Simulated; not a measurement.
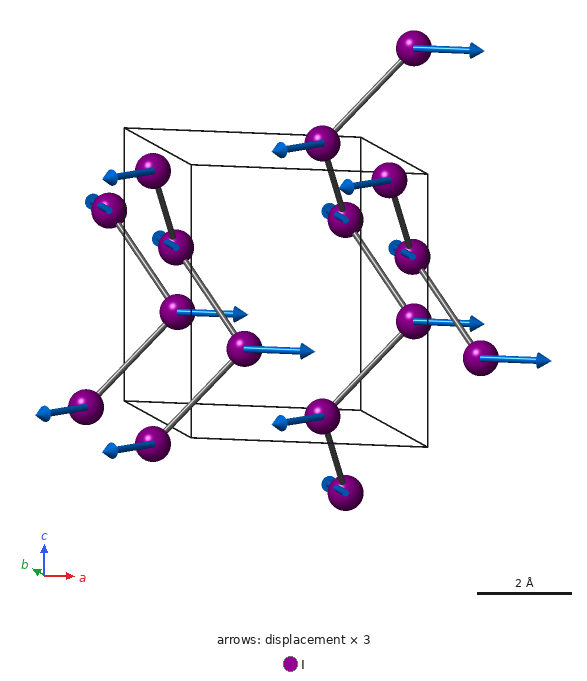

A relaxation of a crystal of I (built on the trigonal selenium_152 type) (coarse preliminary run). The starting structure is drawn; blue arrows show the displacements (the part carried along by the change of the cell is left out), 3 times their true length.

The picture is a ball-and-stick view of the cell of the calculation, seen slightly off an axis.

Case: trigonal selenium type (P3_121, No. 152).

These are results of DFT r2SCAN, scalar-relativistic, plane waves, PAW, not measurements. Set-up: plane-wave cutoff 500 eV; k-point mesh 6 × 6 × 4; occupations gaussian; smearing width 0.1 eV; no spin polarisation; cell and atoms relaxed; force threshold 0.04 eV/Å; at most 70 steps.

**What did the optimiser do to the structure, and how much energy did it gain?**

Over 4 accepted moves (5 points after the start) the energy falls by 432 meV per atom. The largest force component goes from 1.9 to 0.0052 eV/Å. Pressure: 5.99 GPa at the start and 0.10 GPa at the end. At 1 point the geometry stayed and the basis and grid were re-selected for the new cell (energy shift of 0.4 meV per atom at most each time). The largest moves relative to the cell, 0.52 Å, are those of I atoms. Cell: a = b 5.187 → 4.789 Å (−7.7 %), c 5.885 → 6.166 Å (+4.8 %). Volume −10.7 %. Some distances before and after: I–I 4.082 → 3.444 Å, I–I 2.819 → 3.448 Å. Bond angles that change, for instance: I–I–I 103.1° → 91.9°. The space group (tolerance 0.01 Å) goes from P3_121 (No. 152) to R-3m (No. 166). The run took about 3 core-minutes on a shared host.

Limits of the set-up: an odd number of electrons was run without spin polarisation, which fails if the electron would localise.
